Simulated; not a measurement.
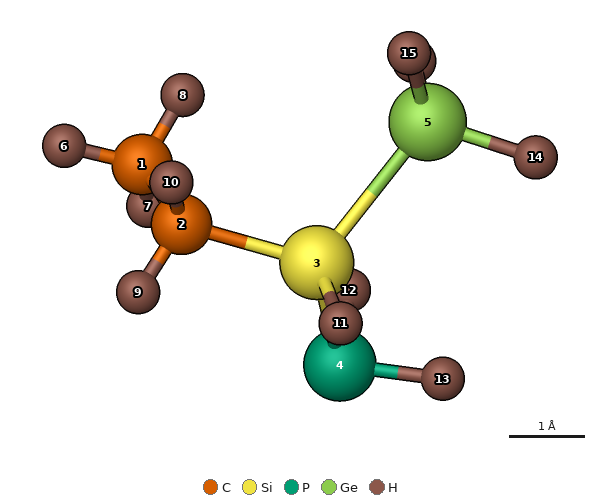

The structure as given in the input (ball-and-stick view, seen at a tilt; atoms are numbered from 1 in the order of the input). Sticks mark near contacts.

# Nudged elastic band, with input and output: C2H11GePSi (part 1 of 2)

- system: C2H11GePSi, SMILES CC[SiH](P)[GeH3]
- method: RHF/def2-SVP

The run did not end well. It belongs to a series of runs on one base structure; here: band between the two ends.

## Log
```
Engine: dft, x86_64-unknown-linux-gnu
Functional definition: HF
  exchange = exact_x
  correlation = 0
1626 factors; integrals over basis functions are off by at most 3.3e-4 eV
mean field evaluation 1: about -75826.2645 eV, gradient 2.7e1 eV
mean field evaluation 2: about -75826.3256 eV, gradient 2.7e1 eV
mean field evaluation 4: about -75829.0306 eV, gradient 3.5e0 eV
mean field evaluation 8: about -75829.0808 eV, gradient 1.9e-1 eV
mean field -75829.08095746 eV, -2786.6673263896 hartree, gradient 1.6e-5 eV, S^2 0.000000; 0 other end points of the search recorded, 0 dependent functions left out
the calculation of the forces begins
reference -75829.08095746 eV, -2786.6673263896 hartree; 42, 42 occupied and 109, 109 virtual orbitals, 1626 factors
1626 factors; integrals over basis functions are off by at most 3.2e-4 eV
mean field evaluation 16: about -75829.0290 eV, gradient 3.5e0 eV
mean field -75829.07893831 eV, -2786.6672521871 hartree, gradient 1.4e-5 eV, S^2 0.000000; 0 other end points of the search recorded, 0 dependent functions left out
[... from here on the field's lines of each further geometry are left out, up to the last ...]
NEB iter   1: max|band force component| = 3.211e1 eV/Å  barrier→ = 6.2143 eV  barrier← = 6.2122 eV  Δτ_max = 0.2000 Å  (377 SCF iters)
NEB iter   2: max|band force component| = 9.824e0 eV/Å  barrier→ = 1.9669 eV  barrier← = 1.9648 eV  Δτ_max = 0.2000 Å  (280 SCF iters)
NEB iter   3: max|band force component| = 5.144e0 eV/Å  barrier→ = 1.3124 eV  barrier← = 1.3104 eV  Δτ_max = 0.2000 Å  (274 SCF iters)
NEB iter   4: max|band force component| = 1.437e0 eV/Å  barrier→ = 1.0555 eV  barrier← = 1.0535 eV  Δτ_max = 0.1882 Å  (281 SCF iters)
NEB iter   5: max|band force component| = 1.217e0 eV/Å  barrier→ = 1.1040 eV  barrier← = 1.1020 eV  Δτ_max = 0.2000 Å  (282 SCF iters)
NEB iter   6: max|band force component| = 1.511e0 eV/Å  barrier→ = 1.0202 eV  barrier← = 1.0181 eV  Δτ_max = 0.2000 Å  (282 SCF iters)
NEB iter   7: max|band force component| = 6.758e-1 eV/Å  barrier→ = 0.9115 eV  barrier← = 0.9094 eV  Δτ_max = 0.2000 Å  (270 SCF iters)
NEB iter   8: max|band force component| = 1.014e0 eV/Å  barrier→ = 1.1154 eV  barrier← = 1.1134 eV  Δτ_max = 0.1999 Å  (273 SCF iters)
NEB iter   9: max|band force component| = 8.352e-1 eV/Å  barrier→ = 1.2215 eV  barrier← = 1.2195 eV  Δτ_max = 0.2000 Å  (274 SCF iters)
NEB iter  10: max|band force component| = 1.271e0 eV/Å  barrier→ = 0.9796 eV  barrier← = 0.9776 eV  Δτ_max = 0.2000 Å  (280 SCF iters)
NEB iter  11: max|band force component| = 1.626e0 eV/Å  barrier→ = 1.0602 eV  barrier← = 1.0582 eV  Δτ_max = 0.1995 Å  (281 SCF iters)
NEB iter  12: max|band force component| = 1.796e0 eV/Å  barrier→ = 1.1139 eV  barrier← = 1.1118 eV  Δτ_max = 0.1997 Å  (272 SCF iters)
NEB iter  13: max|band force component| = 2.218e0 eV/Å  barrier→ = 1.1700 eV  barrier← = 1.1680 eV  Δτ_max = 0.1971 Å  (277 SCF iters)
NEB iter  14: max|band force component| = 2.127e0 eV/Å  barrier→ = 1.4308 eV  barrier← = 1.4288 eV  Δτ_max = 0.1873 Å  (278 SCF iters)
NEB iter  15: max|band force component| = 1.774e0 eV/Å  barrier→ = 1.9496 eV  barrier← = 1.9476 eV  Δτ_max = 0.1963 Å  (277 SCF iters)
NEB iter  16: max|band force component| = 2.233e0 eV/Å  barrier→ = 1.6750 eV  barrier← = 1.6729 eV  Δτ_max = 0.1902 Å  (275 SCF iters)
NEB iter  17: max|band force component| = 2.577e0 eV/Å  barrier→ = 1.0235 eV  barrier← = 1.0215 eV  Δτ_max = 0.1679 Å  (279 SCF iters)
NEB iter  18: max|band force component| = 2.095e0 eV/Å  barrier→ = 0.6482 eV  barrier← = 0.6461 eV  Δτ_max = 0.2000 Å  (278 SCF iters)
NEB iter  19: max|band force component| = 1.626e0 eV/Å  barrier→ = 0.6209 eV  barrier← = 0.6188 eV  Δτ_max = 0.1996 Å  (275 SCF iters)
NEB iter  20: max|band force component| = 1.387e0 eV/Å  barrier→ = 0.5701 eV  barrier← = 0.5681 eV  Δτ_max = 0.1983 Å  (271 SCF iters)
NEB iter  21: max|band force component| = 1.174e0 eV/Å  barrier→ = 0.5061 eV  barrier← = 0.5041 eV  Δτ_max = 0.2000 Å  (272 SCF iters)
NEB iter  22: max|band force component| = 1.045e0 eV/Å  barrier→ = 0.4617 eV  barrier← = 0.4597 eV  Δτ_max = 0.2000 Å  (275 SCF iters)
NEB iter  23: max|band force component| = 7.473e-1 eV/Å  barrier→ = 0.4906 eV  barrier← = 0.4885 eV  Δτ_max = 0.2000 Å  (275 SCF iters)
NEB iter  24: max|band force component| = 5.443e-1 eV/Å  barrier→ = 0.5129 eV  barrier← = 0.5109 eV  Δτ_max = 0.1998 Å  (274 SCF iters)
NEB iter  25: max|band force component| = 9.523e-1 eV/Å  barrier→ = 0.5052 eV  barrier← = 0.5032 eV  CI = image 3  Δτ_max = 0.1990 Å  (275 SCF iters)
NEB iter  26: max|band force component| = 1.175e0 eV/Å  barrier→ = 0.4186 eV  barrier← = 0.4166 eV  CI = image 2  Δτ_max = 0.2000 Å  (282 SCF iters)
NEB iter  27: max|band force component| = 9.345e-1 eV/Å  barrier→ = 0.6095 eV  barrier← = 0.6075 eV  CI = image 3  Δτ_max = 0.2000 Å  (274 SCF iters)
NEB iter  28: max|band force component| = 9.158e-1 eV/Å  barrier→ = 0.5098 eV  barrier← = 0.5078 eV  CI = image 3  Δτ_max = 0.1991 Å  (270 SCF iters)
NEB iter  29: max|band force component| = 1.053e0 eV/Å  barrier→ = 0.4578 eV  barrier← = 0.4558 eV  CI = image 3  Δτ_max = 0.1991 Å  (281 SCF iters)
NEB iter  30: max|band force component| = 1.073e0 eV/Å  barrier→ = 0.4409 eV  barrier← = 0.4389 eV  CI = image 3  Δτ_max = 0.1991 Å  (274 SCF iters)
NEB iter  31: max|band force component| = 9.210e-1 eV/Å  barrier→ = 0.4801 eV  barrier← = 0.4781 eV  CI = image 3  Δτ_max = 0.2000 Å  (268 SCF iters)
the calculation of the forces begins
reference -75829.02129964 eV, -2786.6651340049 hartree; 42, 42 occupied and 109, 109 virtual orbitals, 1626 factors
these checks for a lower state are left out or cut short: starts, cluster_reference, orbital_swaps, neighbouring_geometries, increment
1626 factors; integrals over basis functions are off by at most 3.5e-4 eV
mean field evaluation 2080: about -75829.0615 eV, gradient 3.1e-1 eV
mean field -75829.06173231 eV, -2786.6666198784 hartree, gradient 1.4e-5 eV, S^2 0.000000; 0 other end points of the search recorded, 0 dependent functions left out
the calculation of the forces begins
reference -75829.06173231 eV, -2786.6666198784 hartree; 42, 42 occupied and 109, 109 virtual orbitals, 1626 factors
NEB iter  32: max|band force component| = 1.217e0 eV/Å  barrier→ = 0.7469 eV  barrier← = 0.7449 eV  CI = image 3  Δτ_max = 0.1991 Å  (277 SCF iters)
```

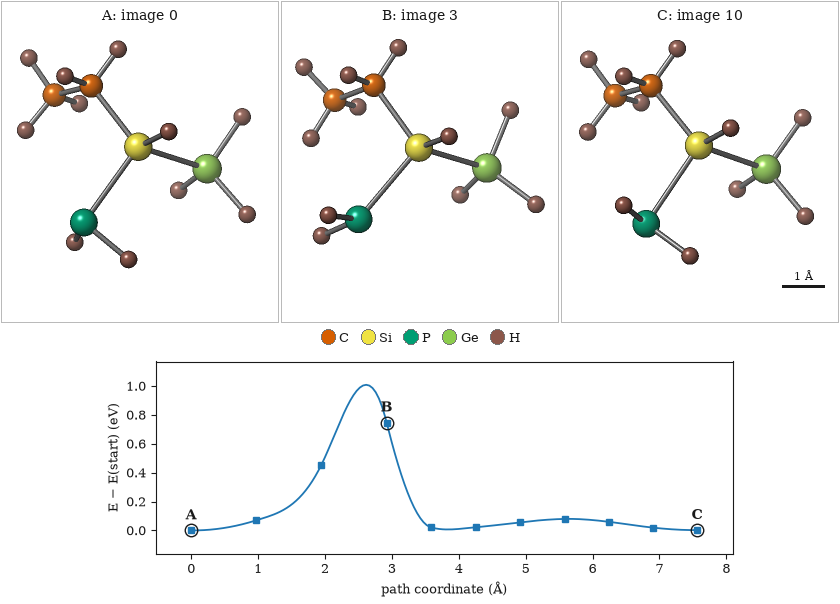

Images of the last band (counted from 0; ball-and-stick, seen at a tilt) above the energy along the path; the line is a cubic interpolation that uses the forces. The highest image is number 3, 0.747 eV above the start and 0.745 eV above the end (the climbing image); the end lies 0.002 eV above the start. The path is 7.56 Å long. The band had not converged after 32 iterations.

```
Unfinished report: {"positions_ang":[[-1.4695896150997694,0.9434508020889986,0.7488995977398034],[0.023194664817117554,1.2949727281053305,0.643636721111657],[1.0606227260205867,-0.17163876967119518,-0.014168969134595949],[0.6109346008897045,-1.9432393193306252,1.3454166463376795],[0.5310067775840657,-0.5437112529634327,-2.3486817244848828],[-2.0349349773885486,1.7098026690611334,1.2827637511734118],[-1.6165129000355394,0.008226304358143408,1.2919663969468702],[-1.9271478296481992,0.8318685912439823,-0.23698823703543737],[0.4157088450222862,1.4838599571746636,1.648665626568755],[0.1656857808810165,2.2160198256030883,0.07323335869720093],[2.5173583709913463,0.0815510711147136,0.11550657081370894],[-0.7180740502545113,-2.3363790487735745,1.4983061733393306],[1.1894713121666143,-1.9105014024894376,2.6072324517707934],[1.5760647717214178,-1.3861874022325036,-3.0910923388807356],[0.5117954990736354,0.8644124319224398,-2.976941280340787],[-0.8584850067412227,-1.1651061752117253,-2.5434547446227698]],"unchecked":["starts","cluster_reference","orbital_swaps","neighbouring_geometries","increment"],"mean_field":{"relativity":"none","state":{"energy":{"ev":-75828.33402788061,"hartree":-2786.639877233767},"converged":true,"gradient_ev":0.000015360994694089596,"stability":{"kind":"minimum","curvature_ev":26.409174830300845},"curvature_floor_ev":0.00030000000000000003,"spin_squared":7.105427357601002e-15},"others":[],"fillings":{"estimated":0,"unestimated":0,"tried":0,"untried":0,"excluded_magnetic_sites":0},"n_dropped_functions":0,"n_trapped_functions":0,"passes":{"evaluations":4,"products":28},"factors":{"origin":"Cholesky decomposition","count":1626,"bound_ev":0.00047992039768920107},"gradient_stop_ev":0.00009,"reference_kind":"stationary","symmetry":{"irreps":["A"],"axes":[[0.9999413696087545,-0.005029357492536692,-0.009589729306934199],[0.005022252271088146,0.9999870959041182,-0.0007648577470818198],[0.009593452303188754,0.0007166508633819905,0.999953724971534]],"occupied":[{"A":42},{"A":42}]},"held":{"pivots":1626,"left_out":0,"joined":0},"density_repulsion":{"missed_ev":0.000014228708952639314,"excess_ev":0.0,"most_excess_ev":0.0002268,"are_drawn_again":false,"n_first_factors":1626,"energy_change_ev":0.0,"n_dropped_ends":0}},"factors":{"origin":"Cholesky decomposition","count":1626,"bound_ev":0.00047992039768920107},"n_frozen":0,"n_occupied":[42,42],"n_virtual":[109,109],"reference":{"ev":-75828.33402788061,"hartree":-2786.639877233767},"total":{"ev":-75828.33402788061,"hartree":-2786.639877233767},"forces_ev_per_angstrom":[[0.002903929765862618,0.11792988293732787,-0.04107752642337127],[-0.0005902311322196423,-0.10863725501287586,0.10602751382503463],[-0.7358764894177151,0.3484981749819934,0.8018240403998806],[1.1464341637984583,-1.6038018155900715,-1.3849683058299114],[-0.0009828550386146776,-0.01921168935074678,0.07430423973776311],[0.06378461635614245,0.08618330012234174,-0.041642655531614246],[-0.025937408120078855,0.09037718078877235,-0.0431137725033757],[-0.016466525151312267,-0.009919542593068537,-0.010451437067104606],[0.000693168383077699,0.09427837245511406,-0.03414196984920034],[0.031211601346411794,-0.012833353007076085,-0.0822970882803736],[-0.04446751273808509,-0.09171029770532856,0.061743134459917144],[-0.18018095963691555,0.612855579988044,0.20770455868162227],[-0.23771543491282476,0.6041740687557013,0.33367683306803747],[-0.01446166456972732,-0.02694129993038607,0.05742370238525872],[0.0018427480174554067,-0.04772823474411626,-0.014110676537121634],[0.009808853053698085,-0.0335130720942935,0.009099409460677384]],"charge_distribution":{"dipole_moment_e_ang":[-0.09797840587580575,0.2853467071278546,0.0850773576394241],"mulliken_charges_e":[-0.040748177725848045,-0.3721255098226788,0.4631077904201355,-0.2185710316848617,0.350332982167167,0.040507028189757044,0.02853907799163391,0.03365031413019348,0.06055157330515326,0.06024669401915317,-0.09501508416537252,0.011092677716967647,0.009138488702566283,-0.10280981772382991,-0.11531226259823701,-0.11258474292186205],"lowdin_charges_e":[0.037158031806477254,-0.14147172987936774,0.24116547364083019,0.10749858371165821,0.17248296078239278,-0.005939946020315334,-0.01855782613320356,-0.004511583973041411,0.0030482552381765338,0.0030262167139132323,-0.08197856174631157,-0.05388321647096084,-0.05436819481863653,-0.06648629004740281,-0.06779226189897591,-0.06938991090525137]},"n_threads":2,"memory_gib":2.556818182580173,"seconds":{"hamiltonian":3.549395478,"orbitals":0.0,"second_order":0.0,"solver_start":0.0,"cycles":0.0,"cycle":0.0,"perturbative":0.0,"full_ci_increment":0.0,"forces":0.0}}
this run last wrote the band of iteration 32 to [file]
Error: NEB band did not converge after 32 iterations: max|band force component| = 1.22e0 eV/Å (threshold 5.0e-2); raise `neb.max_iterations` in a new run, which can start from the last band evaluated (`neb.initial_path`, with `crystal.atoms` and `neb.final_atoms` set to its first and last images), add images, or start from endpoints closer to local minima. Where this run's directory can be resumed (`checkpoint.write`), a resume goes on for up to `neb.max_iterations` more; to start a new run from the last band, take its images' positions from the `neb_iteration` event of iteration 32 (`data.images[].positions_ang`), in the event stream of the run that computed that iteration (not this run's, if it was resumed behind it). With `checkpoint.write`, `steps/00-neb/state/checkpoint.json` in the run directory holds the last saved band, under `neb.evaluated.images[].positions_ang` (a band under a hybrid functional on support functions is neither saved nor resumed: `neb.initial_path` says where its path is): check the last entry of `neb.iterations` there, which is earlier than 32 if that iteration was not saved or its write failed. If the band's step has no `state` directory and holds `state.next`, a write was cut short, and the file is under `state.next` instead (behind a loss of power it can be under `state.prev`)
this run wrote the band of iteration 32 to [file] as well, whether or not its events were kept: a new run's `neb.initial_path` can list its `images[].positions_ang`
a run's events are kept only if it was started with --events-out <file>, and are in that file
```

## The last band as extended XYZ (Å, eV, eV/Å)
```
16
Properties=species:S:1:pos:R:3:forces:R:3 image=0 energy=-75829.08096
C    -1.6193    1.1351    0.7621    0.0021   0.0013  -0.0018
C    -0.1097    1.3963    0.7619    0.0012  -0.0033   0.0068
Si    0.9928   -0.0488    0.2060    0.0149   0.0098  -0.0086
P     0.7280   -1.8035    1.6548   -0.0094  -0.0149  -0.0085
Ge    0.5943   -0.6826   -2.0935   -0.0068  -0.0095   0.0016
H    -2.1695    2.0177    1.0937    0.0001  -0.0026  -0.0014
H    -1.8865    0.3160    1.4332   -0.0004   0.0001   0.0011
H    -1.9873    0.8775   -0.2336   -0.0009  -0.0002   0.0010
H     0.2192    1.6801    1.7664   -0.0017   0.0012  -0.0017
H     0.1219    2.2510    0.1184    0.0011  -0.0007  -0.0013
H     2.4163    0.3600    0.3277   -0.0007  -0.0002   0.0056
H    -0.4518   -2.3343    1.0837    0.0075   0.0047   0.0044
H     1.6109   -2.6901    0.9970   -0.0038   0.0127   0.0032
H     1.5963   -1.7659   -2.5238   -0.0004   0.0017   0.0004
H     0.7461    0.5189   -3.0432   -0.0011   0.0002   0.0055
H    -0.8245   -1.2500   -2.2664   -0.0017  -0.0002  -0.0064
16
Properties=species:S:1:pos:R:3:forces:R:3 image=2 energy=-75828.62541
C    -1.4919    1.0007    0.7239   -0.0442   0.1235  -0.0778
C     0.0056    1.3261    0.6408    0.0019  -0.0273   0.0732
Si    1.0084   -0.1872    0.0671   -0.0487   0.0229   0.0414
P     0.3395   -1.5600    1.7888   -0.3401   0.6425   0.5033
Ge    0.5253   -0.5645   -2.2924   -0.0318  -0.0389   0.0912
H    -2.0508    1.7827    1.2389    0.0088   0.0926  -0.0362
H    -1.6616    0.0786    1.2817   -0.0886   0.1018  -0.0209
H    -1.9338    0.8765   -0.2674   -0.0129   0.0304  -0.0214
H     0.3876    1.5360    1.6447   -0.0517   0.1214  -0.0157
H     0.1820    2.2214    0.0401    0.0216  -0.0365  -0.0773
H     2.4729    0.0467    0.1805   -0.0551  -0.0140   0.0808
H    -0.4863   -2.5491    1.2462    0.2568  -0.3700  -0.2701
H     1.4473   -2.2593    2.2540    0.3755  -0.5270  -0.4283
H     1.5694   -1.4185   -3.0266    0.0087  -0.0465   0.0925
H     0.5251    0.8294   -2.9542    0.0084  -0.0376   0.0479
H    -0.8615   -1.1822   -2.5218   -0.0086  -0.0374   0.0175
16
Properties=species:S:1:pos:R:3:forces:R:3 image=3 energy=-75828.33403
C    -1.4696    0.9435    0.7489    0.0029   0.1179  -0.0411
C     0.0232    1.2950    0.6436   -0.0006  -0.1086   0.1060
Si    1.0606   -0.1716   -0.0142   -0.7359   0.3485   0.8018
P     0.6109   -1.9432    1.3454    1.1464  -1.6038  -1.3850
Ge    0.5310   -0.5437   -2.3487   -0.0010  -0.0192   0.0743
H    -2.0349    1.7098    1.2828    0.0638   0.0862  -0.0416
H    -1.6165    0.0082    1.2920   -0.0259   0.0904  -0.0431
H    -1.9271    0.8319   -0.2370   -0.0165  -0.0099  -0.0105
H     0.4157    1.4839    1.6487    0.0007   0.0943  -0.0341
H     0.1657    2.2160    0.0732    0.0312  -0.0128  -0.0823
H     2.5174    0.0816    0.1155   -0.0445  -0.0917   0.0617
H    -0.7181   -2.3364    1.4983   -0.1802   0.6129   0.2077
H     1.1895   -1.9105    2.6072   -0.2377   0.6042   0.3337
H     1.5761   -1.3862   -3.0911   -0.0145  -0.0269   0.0574
H     0.5118    0.8644   -2.9769    0.0018  -0.0477  -0.0141
H    -0.8585   -1.1651   -2.5435    0.0098  -0.0335   0.0091
```

Cost: the run behind this (16 atoms in its input) lasted 17 min of wall time on 2 threads of Intel Xeon Platinum 8488C (Sapphire Rapids). Launch command: `dft run input.yaml --threads 2 --pin off --max-ram 3072MiB --backend cpu --events-out ev --progress --plain --runs-dir out`. The host was shared, so the time is rough. The program was a development build.
